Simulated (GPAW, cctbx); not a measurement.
## Bonding in Ca2Cu2Rh as X-rays see it

Question: by how much does bonding change the X-ray structure factors of Ca2Cu2Rh, how firmly does DFT give the change, and what does a routine refinement make of it?

The start was made by putting kin elements into a known structure type; the compound need not exist, or be stable, in this form. All numbers below are calculated.

## Step 1: Find the equilibrium geometry

The density hangs on the geometry, so cell and atoms are relaxed first, with the symmetry held. The cutoff is set higher than for the density because stress converges slowly with plane waves.

Settings: GPAW 26.7.0, PBE, 570 eV, 5×5×5 k-points, Fermi–Dirac width 0.1 eV, BFGS to 0.03 eV/Å.

```text
cell
1.0
     4.189000000    0.000000000    0.000000000
     0.000000000    5.285000000    0.000000000
    -2.094500000   -2.642500000    4.424500000
Rh Cu Ca
1 2 2
Direct
0.000000000 0.000000000 0.000000000
0.500000000 0.245900000 0.000000000
0.500000000 0.754100000 0.000000000
0.194000000 0.694000000 0.388000000
0.806000000 0.306000000 0.612000000
```

```console
$ OMP_NUM_THREADS=1 mpirun -n 4 gpaw python run.py > gpaw.log
```

```text
BFGS:    0      -19.929394        0.955191
BFGS:    1      -19.951280        0.865724
BFGS:    2      -20.035706        0.275289
BFGS:    3      -20.039457        0.207103
...
BFGS:   16      -20.090118        0.053943
BFGS:   17      -20.091332        0.052266
BFGS:   18      -20.091929        0.025503
cell  4.4960 5.0723 5.5834  117.02 113.74 90.00
volume 101.190 A^3, largest force 0.007 eV/A, largest stress 0.20 GPa
```

After 18 steps the volume has changed by +3.3 % and the energy by -0.163 eV; the largest stress left is 0.20 GPa. It took 3.7 min on 4 cores of Intel(R) Xeon(R) Platinum 8488C (Sapphire Rapids) (shared host), peak memory 1.4 GiB.

Relaxed structure: Immm (no. 71), a = 4.4960 Å, b = 5.0723 Å, c = 8.8743 Å, α = 90.00°, β = 90.00°, γ = 90.00°.

```
atom  mult.    x       y       z
 Rh1      2    0       0       0
 Cu1      4  1/2  0.2527       0
 Ca1      4    0     1/2  0.1931
```

## Step 2: The all-electron density

X-rays see the whole electron density, so the PAW density is rebuilt with its core regions. Subtracting spherical free atoms from the same code cancels the cores and leaves the deformation density Δρ, the part due to bonding.

Settings: PBE, 450 eV, 6×6×6 k-points, Fermi–Dirac width 0.1 eV; primitive cell of 5 atoms.

```console
$ OMP_NUM_THREADS=1 mpirun -n 4 gpaw python run.py > gpaw.log
```

```text
|iter:   1|       0s |  -23.249304 | +0.41 |       |
|iter:   2|       1s |  -21.271747 | -0.58 | -0.99 |
|iter:   3|       3s |  -20.154544 | -1.22 | -1.16 |
...
|iter:   9|      12s |  -19.929369c| -5.18 | -3.31 |
|iter:  10|      14s |  -19.929367c| -6.47 | -4.00 |
|iter:  11|      15s |  -19.929367c| -7.48c| -4.61c|
```

```text
gpts.py:43: UserWarning: Initial realspace grid (24,25,28) inconsistent with symmetries.
gpts.py:43: UserWarning: Initial realspace grid (24,25,28) inconsistent with symmetries.
gpts.py:43: UserWarning: Initial realspace grid (24,25,28) inconsistent with symmetries.
gpts.py:43: UserWarning: Initial realspace grid (24,25,28) inconsistent with symmetries.
gpts.py:70: UserWarning: Using symmetrized grid: (28,28,28).
gpts.py:70: UserWarning: Using symmetrized grid: (28,28,28).
gpts.py:70: UserWarning: Using symmetrized grid: (28,28,28).
gpts.py:70: UserWarning: Using symmetrized grid: (28,28,28).
grid (56, 56, 56)  electrons 143.000  moved by bonding 1.042 e
deformation density beyond 0.5 A of the nuclei: max 0.075, min -0.283 e/A^3
atom        x       y       z   Voronoi charge  moment
Rh1    0.0000  0.0000  0.0000     -0.209       0.00
Cu2    0.5000  0.2527  0.0000     -0.018       0.00
Cu3    0.5000  0.7473  0.0000     -0.018       0.00
Ca4    0.1931  0.6931  0.3863      0.122       0.00
Ca5    0.8069  0.3069  0.6137      0.122       0.00
mean inner potential of superposed free atoms 18.384 V
total magnetic moment 0.000 muB
```

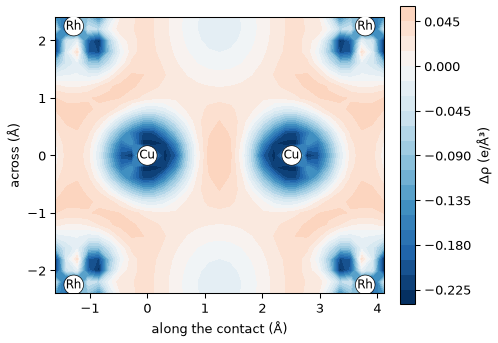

Deformation density in a plane through the shortest contact of the Cu atom at the origin; red gains electrons, blue loses them.

Rh gains most (-0.21 e) and Ca loses most (+0.12 e), as electronegativity suggests. Along the shortest contact from the Cu atom at the map's origin, Cu–Cu at 2.51 Å, Δρ is +0.06 e/Å³ at the midpoint: a modest build-up. At the midpoints of other shortest contacts it is +0.05 (Rh–Cu, 2.59 Å), 0.00 (Cu–Ca, 3.01 Å) and +0.02 (Rh–Ca, 3.06 Å) e/Å³. Point values carry grid noise of about 0.01 e/Å³. The run needed 11 iterations, 23 s.

## Step 3: Structure factors

The Fourier components of Δρ, added to those of the free atoms, give the static X-ray structure factors; the Mott–Bethe relation turns them into the Fourier components V of the potential that fast electrons feel.

```text
static structure factors of the conventional cell: F in electrons, V (Mott-Bethe) in volts
   h  k  l      d  |F| table  |F| free   |F| DFT   change   |V| free  |V| DFT  change %
   0  0  2  4.4371   137.925   137.536   137.835    0.299     3.584    3.451     -3.7
   0  1  1  4.4037    56.767    56.669    56.778    0.109     1.473    1.425     -3.3
   1  0  1  4.0106     0.990     0.733     0.165   -0.568     0.989    0.782    -20.9
   1  1  0  3.3645    16.885    16.710    16.532   -0.178     1.208    1.163     -3.8
   1  1  2  2.6810   119.743   119.624   119.621   -0.003     5.339    5.340      0.0
   0  1  3  2.5553   121.702   121.599   121.333   -0.266     5.421    5.460      0.7
   0  2  0  2.5362    35.509    35.976    36.617    0.641     2.636    2.542     -3.5
   1  0  3  2.4712    71.931    71.449    71.223   -0.226     3.430    3.462      0.9
   2  0  0  2.2480   215.222   214.475   213.783   -0.692     8.186    8.265      1.0
   0  0  4  2.2186   167.359   166.609   165.365   -1.244     5.649    5.788      2.5
   0  2  2  2.2019    62.040    61.485    61.408   -0.077     2.731    2.739      0.3
   1  2  1  2.1435   176.328   175.578   174.448   -1.130     6.070    6.188      1.9
   2  0  2  2.0053   114.272   113.529   112.378   -1.151     2.919    3.023      3.6
   2  1  1  2.0022    46.919    46.854    46.626   -0.228     1.196    1.216      1.7
```

The largest X-ray change is -1.24 e on 004, 0.7 % of |F|. For electrons V goes as (Z − F)/g², and among components above 0.1 V the largest relative change is this: |V| of 101 moves by -20.9 % (0.99 to 0.78 V) against -77.5 % in |F|. The last three rows still change by up to 1.15 e; the table stops while the angles are still low. The tabulated Hartree–Fock atoms differ from the free DFT atoms by up to 0.75 e, so the choice of reference atom matters too.

## Step 4: Convergence

Cutoff and k-mesh: one is changed at a time, to find what the result needs.

```
         run  ΔF 004 (e)  ΔF 121 (e)  ΔF 200 (e)  q(Rh) (e)  moved (e)   time
450 eV 6×6×6      -1.244      -1.130      -0.692     -0.209      1.042   23 s
250 eV 6×6×6      -1.273      -1.164      -0.742     -0.209      1.054   14 s
350 eV 6×6×6      -1.259      -1.146      -0.713     -0.207      1.065   16 s
750 eV 6×6×6      -1.242      -1.126      -0.692     -0.209      1.041   46 s
450 eV 2×2×2      -1.113      -1.049      -0.753     -0.221      1.029  9.1 s
450 eV 3×3×3      -1.163      -1.114      -0.844     -0.213      1.043   10 s
```

Within 0.02 e of the base on all three: 750 eV 6×6×6. The largest error, 0.152 e, comes with 450 eV 3×3×3. Times are from shared hosts.

## Step 5: Refining ordinary atoms against data with bonding

Routine crystallography fits spherical atoms. To see the bias, intensities are simulated from tabulated atoms plus the DFT change ΔF, so that bonding alone can misfit (6596 reflections of the full sphere, merged to the counts below, to 0.4 Å, 1.5 % proportional noise plus counting noise, assumed isotropic U as listed, Δρ smeared by the mean U) and refined with cctbx over different ranges.

| range | data | R1 | GooF | U Rh1 (true 0.0056) | U Cu1 (true 0.0065) | U Ca1 (true 0.0074) | largest shift (Å) | Δρ max, min (e/Å³) |
| --- | --- | --- | --- | --- | --- | --- | --- | --- |
| all data | 962 | 0.0062 | 0.95 | 0.0056 | 0.0065 | 0.0074 | 0.0001 | 0.39, -0.39 |
| low resolution, d > 0.84 | 121 | 0.0046 | 1.04 | 0.0054 | 0.0064 | 0.0073 | 0.0003 | 0.19, -0.15 |
| high order, d < 0.75 | 797 | 0.0070 | 0.93 | 0.0056 | 0.0065 | 0.0074 | 0.0001 | 0.35, -0.30 |
| occupancies free, d > 0.7 | 199 | 0.0044 | 0.95 | 0.0056 | 0.0063 | 0.0075 | 0.0001 | 0.26, -0.14 |

With all data GooF is 0.95, so at this noise the bonding hardly shows; the top residual peak lies 1.82 Å from Cu and 1.82 Å from Cu. No U is off by more than 3 s.u. at low resolution. With Rh1 held at 1 and the scale free, the other occupancies refine to Cu1 0.995(0.001) and Ca1 1.001(0.002), on sites that are all full: they absorb part of the misfit, and only ratios to the fixed site mean anything.

## Step 6: Answer

Bonding moves 1.04 e in the primitive cell of Ca2Cu2Rh and changes the structure factors of the conventional cell in the table above by at most 1.24 e (004, 0.7 %), and among reflections above 2 % of the strongest by up to 1.8 % (020). The shortest bond, Cu–Cu, has Δρ = +0.06 e/Å³ at its midpoint. Within 0.02 e of the base on all three: 750 eV 6×6×6. The largest error, 0.152 e, comes with 450 eV 3×3×3. With all data GooF is 0.95, so at this noise the bonding hardly shows. Limits: static density, frozen cores, no spin–orbit coupling.

[Outputs are excerpts: Python notices, other lines and further rows are left out; steps that failed or that the build refused (PBEsol, TPSS) are not shown.]

[Logs are printed without paths, hosts, clocks, repeated set-up lines and the standing remarks that a program may print on its own settings, such as how far it seeks lower states.]
